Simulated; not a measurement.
# TaBO (charge −1): geometry relaxation

TaBO, charge −1, multiplicity 4, computed with UKS PBE0-D4/def2-TZVPPD.

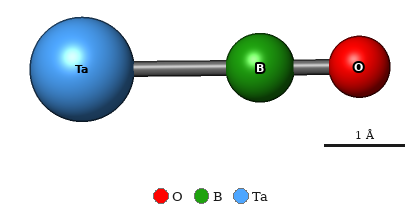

The starting structure (ball-and-stick view, seen at a tilt). Sticks mark near contacts.

### Input
```yaml
crystal:
  periodic: [false, false, false]
  atoms:
    - { symbol: O, position_ang: [0.0, 0.0, -1.57972777] }
    - { symbol: B, position_ang: [0.0, 0.0, -0.32991552] }
    - { symbol: Ta, position_ang: [0.0, 0.0, 1.9096433] }
magnetization:
  spin_polarized: true
  initial_magnetization: 3
total_charge: -1
basis:
  gaussian: { orbitals: def2-TZVPPD.json }
hamiltonian:
  xc: pbe0
  dispersion: d4
relax:
  f_tol: 0.002
  max_steps: 150
```

Run on 4 threads of AMD EPYC (Zen 4), 64 GiB of memory available, shared host.

Launched with:
```bash
dft run input.yaml --threads 4 --pin off --max-ram 10240MiB --backend cpu --events-out ev --progress --plain --runs-dir out
```

### The program's output
```
The last accepted step is kept in [file] (removed where the run ends without a failure and the disk answers)
Engine: dft, x86_64-unknown-linux-gnu
Functional definition: PBE0
  parameter a = 0.25
  parameter kappa = 0.804
  parameter beta = 0.06672455060314922
  exchange = (1 - a)*pbe_x(kappa = kappa, mu = beta*pi^2/3) + a*exact_x
  correlation = pbe_c(beta = beta)
775 factors; their error is unknown
mean field evaluation 1: about -4269.9819 eV, gradient 9.1e0 eV
mean field evaluation 2: about -4269.9795 eV, gradient 1.2e1 eV
mean field evaluation 4: about -4270.7493 eV, gradient 1.5e0 eV
mean field evaluation 8: about -4270.7714 eV, gradient 8.1e-2 eV
mean field evaluation 16: about -4270.7891 eV, gradient 1.2e-3 eV
mean field evaluation 32: about -4270.6811 eV, gradient 8.8e-1 eV
mean field -4270.78909820 eV, -156.9486045140 hartree, gradient 1.7e-5 eV, S^2 3.832172; 2 other end points of the search recorded, 0 dependent functions left out
the calculation of the forces begins
reference -4270.78912556 eV, -156.9486055196 hartree; 15, 12 occupied and 121, 124 virtual orbitals, 775 factors
relax step   1: F+E_penalty+E_count = -4270.86094618 eV  Δ(F+E_penalty+E_count) = +0.000e0 eV  max|allowed force component| = 1.377e0 eV/Å  Δτ_max = 0.0000 Å  (93 SCF iters, accepted)
these checks for a lower state are left out or cut short: starts, cluster_reference, orbital_swaps, neighbouring_geometries, increment
775 factors; their error is unknown
mean field -4270.80118353 eV, -156.9490486417 hartree, gradient 2.0e-5 eV, S^2 3.831650; 0 other end points of the search recorded, 0 dependent functions left out
the calculation of the forces begins
reference -4270.80121097 eV, -156.9490496500 hartree; 15, 12 occupied and 121, 124 virtual orbitals, 775 factors
relax step   2: F+E_penalty+E_count = -4270.87317511 eV  Δ(F+E_penalty+E_count) = -1.223e-2 eV  max|allowed force component| = 3.591e-1 eV/Å  Δτ_max = 0.0078 Å  (72 SCF iters, accepted)
these checks for a lower state are left out or cut short: starts, cluster_reference, orbital_swaps, neighbouring_geometries, increment
775 factors; their error is unknown
mean field -4270.80196344 eV, -156.9490773030 hartree, gradient 2.1e-5 eV, S^2 3.831448; 0 other end points of the search recorded, 0 dependent functions left out
the calculation of the forces begins
reference -4270.80199091 eV, -156.9490783123 hartree; 15, 12 occupied and 121, 124 virtual orbitals, 775 factors
relax step   3: F+E_penalty+E_count = -4270.87400947 eV  Δ(F+E_penalty+E_count) = -8.344e-4 eV  max|allowed force component| = 1.586e-2 eV/Å  Δτ_max = 0.0028 Å  (70 SCF iters, accepted)
these checks for a lower state are left out or cut short: starts, cluster_reference, orbital_swaps, neighbouring_geometries, increment
775 factors; their error is unknown
mean field evaluation 64: about -4270.8020 eV, gradient 9.5e-2 eV
mean field -4270.80196728 eV, -156.9490774439 hartree, gradient 6.6e-6 eV, S^2 3.831456; 0 other end points of the search recorded, 0 dependent functions left out
the calculation of the forces begins
reference -4270.80199474 eV, -156.9490784532 hartree; 15, 12 occupied and 121, 124 virtual orbitals, 775 factors
relax step   4: F+E_penalty+E_count = -4270.87401106 eV  Δ(F+E_penalty+E_count) = -1.586e-6 eV  max|allowed force component| = 6.690e-4 eV/Å  Δτ_max = 0.0001 Å  (61 SCF iters, accepted)
775 factors; their error is unknown
mean field evaluation 96: about -4270.8020 eV, gradient 1.7e-5 eV
```

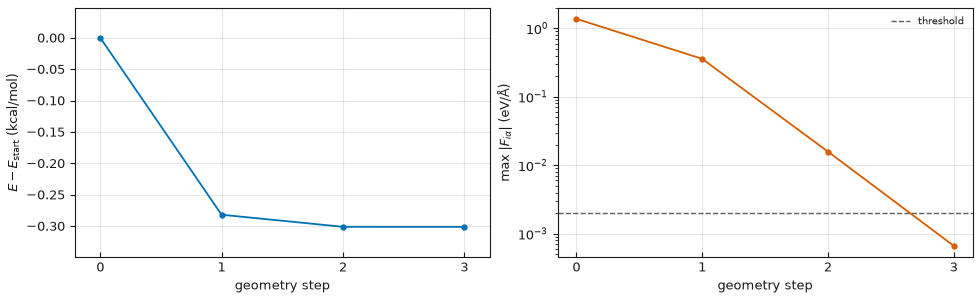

Progress of the relaxation, step by step (the first geometry is step 0 here and step 1 in the log). Over 3 geometry steps the energy falls by 0.30 kcal/mol. The largest force component goes from 1.4 to 0.00067 eV/Å. B2 moves most after the best rigid fit: 0.010 Å. By element the largest moves are B 0.010 Å, O 0.008 Å, Ta 0.002 Å. Among the contacts that change: O1–B2 1.250 → 1.231 Å, B2–Ta3 2.240 → 2.252 Å. (Atoms are counted from 1 in the order of the input.)

```
mean field -4270.80196728 eV, -156.9490774439 hartree, gradient 6.6e-6 eV, S^2 3.831456; 3 other end points of the search recorded, 0 dependent functions left out
the calculation of the forces begins
reference -4270.80199474 eV, -156.9490784532 hartree; 15, 12 occupied and 121, 124 virtual orbitals, 775 factors
Total energy: -4270.87403852 eV, -156.9517260132 hartree
Atom 0 at     0.000000    -0.000000    -1.571280 Å, force    -0.000000    -0.000000     0.000669 eV/Å
Atom 1 at    -0.000000     0.000000    -0.340384 Å, force     0.000000    -0.000000    -0.000378 eV/Å
Atom 2 at     0.000000    -0.000000     1.911664 Å, force    -0.000000     0.000000    -0.000291 eV/Å
Dipole moment:    -0.000000    -0.000000     0.797534 e Å
```

### Trajectory as extended XYZ (Å, eV, eV/Å), 4 frames, from step=1 to step=4
```
3
Properties=species:S:1:pos:R:3:forces:R:3 step=1 energy=-4270.86095
O     0.0000    0.0000   -1.5797    0.0000   0.0000   1.3098
B     0.0000    0.0000   -0.3299    0.0000   0.0000  -1.3768
Ta    0.0000    0.0000    1.9096    0.0000   0.0000   0.0671
3
Properties=species:S:1:pos:R:3:forces:R:3 step=2 energy=-4270.87317
O     0.0000    0.0000   -1.5733    0.0000   0.0000   0.3402
B     0.0000    0.0000   -0.3377    0.0000   0.0000  -0.3591
Ta    0.0000    0.0000    1.9109    0.0000   0.0000   0.0188
3
Properties=species:S:1:pos:R:3:forces:R:3 step=3 energy=-4270.87401
O     0.0000    0.0000   -1.5712    0.0000   0.0000  -0.0149
B     0.0000    0.0000   -0.3405    0.0000   0.0000   0.0159
Ta    0.0000    0.0000    1.9117    0.0000   0.0000  -0.0009
3
Properties=species:S:1:pos:R:3:forces:R:3 step=4 energy=-4270.87401
O     0.0000    0.0000   -1.5713    0.0000   0.0000   0.0007
B     0.0000    0.0000   -0.3404    0.0000   0.0000  -0.0004
Ta    0.0000    0.0000    1.9117    0.0000   0.0000  -0.0003
```

### Summary

- outcome: converged
- total energy: −4270.8740 eV
- mean-field energy: −4270.8020 eV
- ⟨S²⟩: 3.831
- SCF solution under orbital rotations: stable
- largest force (length of the vector) at the end: 0.001 eV/Å
- wall time: 14 s (CPU time 50 s)
- peak memory: 0.38 GiB
